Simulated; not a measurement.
SiNH$_{3}$BrF$_{3}$: several calculations on one system

## 1. Relaxation

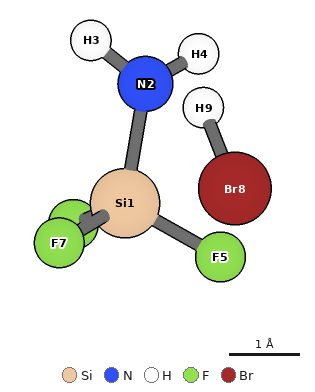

SiNH₃BrF₃, before the relaxation. A ball-and-stick model, seen from a free direction.

The run was meant to prepare an end point of a later path (reaction) calculation, from a guessed geometry; whether the relaxed structure still is that end point isn't judged here.

Level of theory: RHF/def2-SVP.

Input
```yaml
crystal:
  periodic: [false, false, false]
  atoms:
    - { symbol: Si, position_ang: [-0.073049, 0.150081, 0.17773] }
    - { symbol: "N", position_ang: [-0.037228, 0.106486, 1.936373] }
    - { symbol: H, position_ang: [-0.900249, 0.017046, 2.439963] }
    - { symbol: H, position_ang: [0.598871, 0.722849, 2.409776] }
    - { symbol: F, position_ang: [1.391042, 0.28999, -0.384415] }
    - { symbol: F, position_ang: [-0.876905, 1.386316, -0.406902] }
    - { symbol: F, position_ang: [-0.806342, -1.130237, -0.376208] }
    - { symbol: Br, position_ang: [1.728647, -2.763054, 1.022938] }
    - { symbol: H, position_ang: [1.022612, -1.886177, 1.990644] }
basis:
  gaussian: { orbitals: def2-SVP }
hamiltonian:
  xc: hf
relax:
  f_tol: 0.03
  max_steps: 50
```

Run as
```bash
dft run input.yaml --threads 2 --pin off --max-ram 3072MiB --backend cpu --events-out ev --progress --plain --runs-dir out
```

Q: Where does the relaxation end?

A: The energy falls by 7.60 kcal/mol in 14 accepted moves (15 points after the start). Largest force component: 1.9 eV/Å at the start, 0.015 eV/Å at the end. The line search rejected the trial step at point 6 of the run, counted from 0. The largest move after the best rigid fit is that of Br8, 1.49 Å. By element the largest moves are Br 1.49 Å, F 0.58 Å, H 0.46 Å, Si 0.37 Å, N 0.32 Å. Among the contacts that change: Si1–Br8 3.528 → 4.940 Å, Si1–N2 1.760 → 1.684 Å, Br8–H9 1.485 → 1.411 Å, Si1–F5 1.575 → 1.581 Å. Bond angles that change, for instance: Si1–N2–H4 118.0° → 120.3°, F5–Si1–F7 112.3° → 110.0°.

Final geometry:

```xyz
9

Si   -0.2450    0.4480    0.0414
N     0.0435    0.0118    1.6425
H    -0.6974   -0.3338    2.2233
H     0.7387    0.4944    2.1807
F     1.1359    0.7233   -0.6781
F    -1.1231    1.7527   -0.1605
F    -1.0186   -0.7142   -0.7010
Br    1.9350   -3.3135    2.3877
H     1.2784   -2.1756    1.8739
```

The end point in the same view:

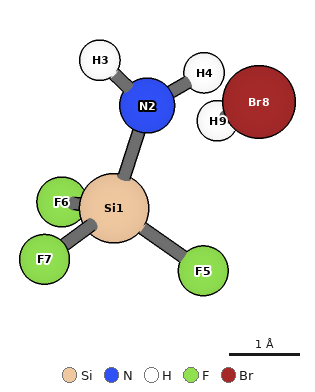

Limits of the set-up: the start holds two separate molecules, 2.3 Å apart at their closest, whose relative position is a soft coordinate and is computed without a dispersion correction; Hartree-Fock leaves out electron correlation.

## 2. Relaxation

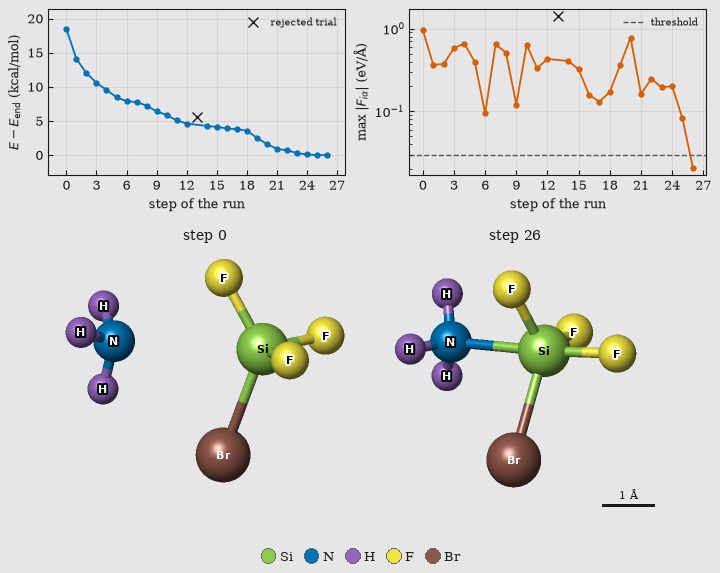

First and last geometry of a relaxation of SiNH₃BrF₃, with the history of the run. Style: ball-and-stick. Shown at a tilt.

The run was meant to prepare an end point of a later path (reaction) calculation, from a guessed geometry; whether the relaxed structure still is that end point isn't judged here.

Level of theory: RHF/def2-SVP.

Input file:
```yaml
crystal:
  periodic: [false, false, false]
  atoms:
    - { symbol: Si, position_ang: [0.282352, -0.40086, -0.465341] }
    - { symbol: "N", position_ang: [0.064744, -0.141728, 2.548871] }
    - { symbol: H, position_ang: [-0.86216, -0.021296, 2.924436] }
    - { symbol: H, position_ang: [0.626116, 0.61315, 2.911092] }
    - { symbol: F, position_ang: [1.389161, 0.214247, -1.415159] }
    - { symbol: F, position_ang: [-0.437935, 0.85936, 0.141426] }
    - { symbol: F, position_ang: [-0.832056, -1.112928, -1.333359] }
    - { symbol: Br, position_ang: [1.369906, -2.102417, 0.568547] }
    - { symbol: H, position_ang: [0.447272, -1.014227, 2.929385] }
basis:
  gaussian: { orbitals: def2-SVP }
hamiltonian:
  xc: hf
relax:
  f_tol: 0.03
  max_steps: 50
```

Command:
```bash
dft run input.yaml --threads 2 --pin off --max-ram 3072MiB --backend cpu --events-out ev --progress --plain --runs-dir out
```

Did the run converge, and what did it change?

It converged. After 25 accepted moves (26 points after the start) the energy has fallen by 18.5 kcal/mol. Largest force component: 0.96 eV/Å at the start, 0.021 eV/Å at the end. The line search rejected the trial step at point 13 of the run, counted from 0. The largest move after the best rigid fit is that of F7, 1.30 Å. By element the largest moves are F 1.30 Å, Br 1.09 Å, H 0.85 Å, Si 0.55 Å, N 0.53 Å. Among the contacts that change: Si1–N2 3.033 → 2.074 Å, Si1–F6 1.573 → 1.608 Å, Si1–Br8 2.269 → 2.242 Å, Si1–F5 1.583 → 1.608 Å. New bonds form, among them: Si1–N2 (3.03 → 2.07 Å). Among the angles between lasting bonds that change: F7–Si1–Br8 104.5° → 119.2°, F6–Si1–F7 104.5° → 118.1°, F5–Si1–F7 109.8° → 96.6°. Cost: 75 s on 2 threads of Arm Neoverse V1, with other jobs on the host, peak memory 0.3 GiB.

```json
{"step": "0", "E − E(0), kcal/mol": "0.00", "largest force component, eV/Å": "0.9558", "note": ""}
{"step": "1", "E − E(0), kcal/mol": "-4.39", "largest force component, eV/Å": "0.3668", "note": ""}
{"step": "2", "E − E(0), kcal/mol": "-6.47", "largest force component, eV/Å": "0.3720", "note": ""}
{"step": "3", "E − E(0), kcal/mol": "-7.89", "largest force component, eV/Å": "0.5822", "note": ""}
{"step": "4", "E − E(0), kcal/mol": "-8.92", "largest force component, eV/Å": "0.6589", "note": ""}
{"step": "5", "E − E(0), kcal/mol": "-10.01", "largest force component, eV/Å": "0.3954", "note": ""}
{"step": "6", "E − E(0), kcal/mol": "-10.58", "largest force component, eV/Å": "0.0945", "note": ""}
{"step": "7", "E − E(0), kcal/mol": "-10.72", "largest force component, eV/Å": "0.6433", "note": ""}
{"step": "8", "E − E(0), kcal/mol": "-11.22", "largest force component, eV/Å": "0.5128", "note": ""}
{"step": "9", "E − E(0), kcal/mol": "-12.07", "largest force component, eV/Å": "0.1207", "note": ""}
{"step": "10", "E − E(0), kcal/mol": "-12.61", "largest force component, eV/Å": "0.6355", "note": ""}
{"step": "11", "E − E(0), kcal/mol": "-13.39", "largest force component, eV/Å": "0.3321", "note": ""}
{"step": "12", "E − E(0), kcal/mol": "-13.85", "largest force component, eV/Å": "0.4301", "note": ""}
{"step": "13", "E − E(0), kcal/mol": "-12.92", "largest force component, eV/Å": "1.4087", "note": "rejected"}
{"step": "14", "E − E(0), kcal/mol": "-14.21", "largest force component, eV/Å": "0.4054", "note": ""}
{"step": "15", "E − E(0), kcal/mol": "-14.35", "largest force component, eV/Å": "0.3219", "note": ""}
{"step": "16", "E − E(0), kcal/mol": "-14.57", "largest force component, eV/Å": "0.1586", "note": ""}
{"step": "17", "E − E(0), kcal/mol": "-14.68", "largest force component, eV/Å": "0.1303", "note": ""}
{"step": "18", "E − E(0), kcal/mol": "-14.90", "largest force component, eV/Å": "0.1719", "note": ""}
{"step": "19", "E − E(0), kcal/mol": "-15.93", "largest force component, eV/Å": "0.3629", "note": ""}
{"step": "20", "E − E(0), kcal/mol": "-16.85", "largest force component, eV/Å": "0.7797", "note": ""}
{"step": "21", "E − E(0), kcal/mol": "-17.56", "largest force component, eV/Å": "0.1627", "note": ""}
{"step": "22", "E − E(0), kcal/mol": "-17.77", "largest force component, eV/Å": "0.2470", "note": ""}
{"step": "23", "E − E(0), kcal/mol": "-18.17", "largest force component, eV/Å": "0.1948", "note": ""}
{"step": "24", "E − E(0), kcal/mol": "-18.39", "largest force component, eV/Å": "0.2020", "note": ""}
{"step": "25", "E − E(0), kcal/mol": "-18.47", "largest force component, eV/Å": "0.0820", "note": ""}
{"step": "26", "E − E(0), kcal/mol": "-18.48", "largest force component, eV/Å": "0.0208", "note": ""}
```

Limits of the set-up: the start holds two separate molecules, 2.7 Å apart at their closest, whose relative position is a soft coordinate and is computed without a dispersion correction; Hartree-Fock leaves out electron correlation.

## 3. Path

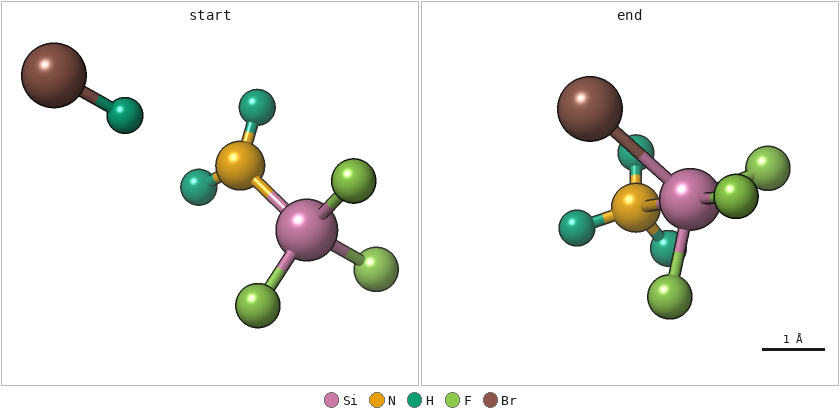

The two relaxed end points of a path for SiNH₃BrF₃, made up at the start of SiNH2F3 and HBr. The picture is a ball-and-stick view, seen from a free direction.

All numbers below come from an electronic-structure code, RHF/def2-SVP.

Run with 5 movable images; climbing image; force threshold 0.05 eV/Å; iteration limit 60.

Start:
```xyz
9

Si   -0.2565    0.4607    0.0583
N     0.0514    0.0024    1.6496
H    -0.6824   -0.3516    2.2344
H     0.7528    0.4778    2.1860
F     1.1155    0.7468   -0.6739
F    -1.1375    1.7677   -0.1148
F    -1.0386   -0.6914   -0.6908
Br    1.9530   -3.3319    2.3256
H     1.2898   -2.1873    1.8356
```

End:
```xyz
9

Si    0.4805   -0.1634    0.1041
N    -0.1952   -0.5090    2.0346
H    -1.1202   -0.1165    2.1293
H     0.3980   -0.0759    2.7248
F     0.9302    0.1454   -1.4081
F     0.2932    1.3686    0.5557
F    -0.8363   -1.0095   -0.2653
Br    2.3503   -1.2531    0.6900
H    -0.2531   -1.4932    2.2447
```

**Predict the minimum-energy path and its barrier.**

The energy climbs by 0.90 eV to image 3 and then falls by 1.15 eV, so the end point sits at −0.25 eV. Breaking: Br8–H9 (1.41 → 2.01 at the top → 3.04 Å). Forming: N2–H9 (2.52 → 1.08 at the top → 1.01 Å), Si1–Br8 (4.94 → 3.28 at the top → 2.24 Å). The band converged in 16 iterations. The largest component of the band force went from 6.8 to 0.039 eV/Å. The climbing image converged on the top of the path. Its vibrational analysis gives one imaginary mode (100i cm⁻¹), as a transition state must have.

Energies of the converged images:

| image | path (Å) | E (eV) |
| --- | --- | --- |
| 0 | 0.00 | 0.000 |
| 1 | 0.85 | 0.014 |
| 2 | 1.69 | 0.201 |
| 3 | 2.54 | 0.905 |
| 4 | 3.69 | 0.310 |
| 5 | 4.84 | 0.116 |
| 6 | 5.99 | -0.247 |

The geometry at the top of the path:

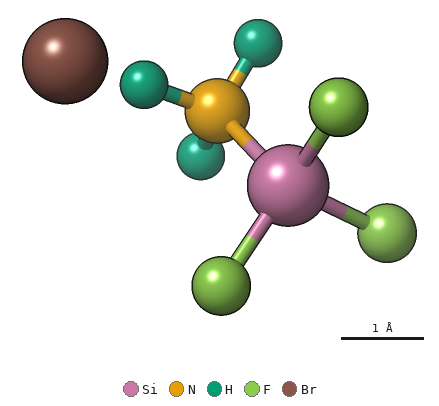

Limits of the set-up: the start holds two separate molecules, 2.5 Å apart at their closest, whose relative position is a soft coordinate and is computed without a dispersion correction; Hartree-Fock leaves out electron correlation.

Cost: 3.3 min on 2 threads of Arm Neoverse V1, on a shared host, peak memory 0.31 GiB.
